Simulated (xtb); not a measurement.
# Run report: C₃H₇BrGe, energy and gradient calculation

- system: C₃H₇BrGe
- method: GFN-FF (xtb 6.7.1)

The geometry comes from this level: GFN2-xTB.

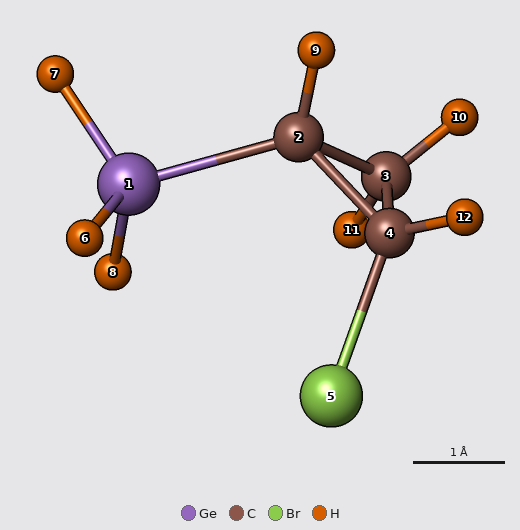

The structure (ball-and-stick view, seen at a tilt; atoms are numbered from 1 in the order of the input). Sticks mark near contacts. Bond lengths as drawn: Br–C 1.93 Å, C–C 1.49 to 1.51 Å, C–Ge 1.96 Å, C–H 1.08 Å and Ge–H 1.49 to 1.50 Å.

Input file (coord):
```
$coord angs
    -0.0926800     1.6497200     0.4076900  Ge
     0.3490100    -0.2556400     0.5478300  C
     0.7491200    -1.0109100    -0.6914100  C
    -0.5816700    -1.2438700    -0.0715900  C
    -2.1396900    -0.5539000    -0.9684500  Br
    -1.3931200     1.9431100     1.0771900  H
     0.9790800     2.4408400     1.0870800  H
    -0.1546200     2.0559600    -1.0253800  H
     0.8198300    -0.5725000     1.4722600  H
     1.4870000    -1.7979700    -0.6179000  H
     0.7830800    -0.4699900    -1.6280300  H
    -0.8053400    -2.1848500     0.4106900  H
$end
```

File xcontrol:
```
$chrg 0
$spin 0
$end
```

Command:
```bash
xtb --grad -I xcontrol --gff -- coord | tee run.log
```

Output:
```
* xtb version 6.7.1
   ID    Z sym.   atoms
    1   32 Ge     1
    2    6 C      2-4
    3   35 Br     5
    4    1 H      6-12

           -------------------------------------------------
          |                Calculation Setup                |
           -------------------------------------------------

          program call               : xtb --grad -I xcontrol --gff -- coord
          coordinate file            : coord
          omp threads                :                     1

          ==================== Thresholds ====================
          CN  :   150.00000
          rep :   500.00000
          disp:  2500.00000
          HB1 :   250.00000
          HB2 :   450.00000

          Pauling EN used:
          Z : 1  EN :  2.20
          Z : 6  EN :  2.55
          Z :32  EN :  2.01
          Z :35  EN :  2.96
          electric field strengths (au): 0.000

           -------------------------------------------------
          |           Force Field Initialization            |
           -------------------------------------------------

          distances ...
          ----------------------------------------
          generating topology and atomic info file ...
          pair mat ...
          computing topology distances matrix with Floyd-Warshall algo ...
          making topology EEQ charges ...
          #fragments for EEQ constrain: 1
          ----------------------------------------
          generating topology and atomic info file ...
          pair mat ...
          computing topology distances matrix with Floyd-Warshall algo ...
          making topology EEQ charges ...
          #fragments for EEQ constrain: 1
          rings ...
          # BATM   72
          # H in HB   3

  atom   neighbors  erfCN metchar sp-hybrid imet pi  qest     coordinates
    1  Ge      4    3.55   0.05         3    0    0   0.140   -0.175140    3.117519    0.770422
    2  C       4    3.51   0.00         3    0    0  -0.048    0.659533   -0.483090    1.035249
    3  C       4    3.52   0.00         3    0    0  -0.040    1.415632   -1.910343   -1.306576
    4  C       4    3.50   0.00         3    0    0  -0.004   -1.099197   -2.350574   -0.135285
    5  Br      1    1.17   0.00         0    0    0  -0.125   -4.043428   -1.046719   -1.830105
    6  H       1    0.97   0.01         0    0    0  -0.015   -2.632615    3.671946    2.035594
    7  H       1    0.96   0.01         0    0    0  -0.015    1.850193    4.612519    2.054283
    8  H       1    0.97   0.01         0    0    0  -0.015   -0.292189    3.885201   -1.937687
    9  H       1    0.97   0.00         0    0    0   0.029    1.549254   -1.081868    2.782168
   10  H       1    0.97   0.00         0    0    0   0.031    2.810023   -3.397671   -1.167662
   11  H       1    0.97   0.00         0    0    0   0.031    1.479807   -0.888152   -3.076531
   12  H       1    0.98   0.00         0    0    0   0.031   -1.521872   -4.128768    0.776092

          #atoms :   12
          #bonds :   12
          #angl  :   24
          #tors  :   33
          #nmol  :   1
          #optfrag :   1
           -------------------------------------------------
          |                   G F N - F F                   |
          |          A general generic force-field          |
          |                  Version 1.0.3                  |
           -------------------------------------------------
          Number of HB bonds (bound hydrogen)     0
          Number of HB bonds (unbound hydrogen)   0
          Number of XB bonds                      0

 E+G (total)                   0 d,  0 h,  0 min,  0.000 sec
 distance/D3 list               ...        0 min,  0.000 sec (  0.885%)
 non bonded repulsion           ...        0 min,  0.000 sec ( 17.350%)
 dCN                            ...        0 min,  0.000 sec (  4.322%)
 EEQ energy and q               ...        0 min,  0.000 sec (  9.295%)
 D3                             ...        0 min,  0.000 sec ( 14.351%)
 EEQ gradient                   ...        0 min,  0.000 sec (  4.924%)
 bonds                          ...        0 min,  0.000 sec (  9.808%)
 bend and torsion               ...        0 min,  0.000 sec ( 17.173%)
 bonded ATM                     ...        0 min,  0.000 sec (  9.081%)
 HB/XB (incl list setup)        ...        0 min,  0.000 sec (  7.565%)

         :::::::::::::::::::::::::::::::::::::::::::::::::::::
         ::                     SUMMARY                     ::
         :::::::::::::::::::::::::::::::::::::::::::::::::::::
         :: total energy              -1.542167672450 Eh    ::
         :: gradient norm              0.041754349462 Eh/a0 ::
         ::.................................................::
         :: bond energy               -1.668973234789 Eh    ::
         :: angle energy               0.067177006762 Eh    ::
         :: torsion energy             0.007318728400 Eh    ::
         :: repulsion energy           0.071814549437 Eh    ::
         :: electrostat energy        -0.010305988322 Eh    ::
         :: dispersion energy         -0.007139329894 Eh    ::
         :: HB energy                  0.000000000000 Eh    ::
         :: XB energy                  0.000000000000 Eh    ::
         :: bonded atm energy         -0.002059404044 Eh    ::
         :: external energy            0.000000000000 Eh    ::
         :: add. restraining           0.000000000000 Eh    ::
         :: total charge               0.000000000000 e     ::
         :::::::::::::::::::::::::::::::::::::::::::::::::::::

           -------------------------------------------------
          |                Property Printout                |
           -------------------------------------------------

molecular dipole:
                 x           y           z       tot (Debye)
 q only:        0.548       0.232       0.285       1.676

           -------------------------------------------------
          | TOTAL ENERGY               -1.542167672450 Eh   |
          | GRADIENT NORM               0.041754349462 Eh/α |
           -------------------------------------------------
########################################################################
[WARNING] Runtime exception occurred
-1- gfnff_setup: Could not read topology file.
########################################################################

------------------------------------------------------------------------
------------------------------------------------------------------------
 total:
 *  cpu-time:     0 d,  0 h,  0 min,  0.002 sec
 * ratio c/w:     0.999 speedup
 SCF:
 *  cpu-time:     0 d,  0 h,  0 min,  0.000 sec
 * ratio c/w:     0.999 speedup
```

Standard error:
```
normal termination of xtb
```

Key numbers:

| quantity | value |
| --- | --- |
| outcome | converged |
| total energy | −1.542168 hartree |
| dispersion energy | −0.007139 hartree |
| largest force | 1.376 eV/Å |
| dipole moment | 1.68 D |
| hardware | 1 thread of Intel Xeon (Granite Rapids), 128 GiB of memory available, shared host |
| peak memory | 0.068 GiB |
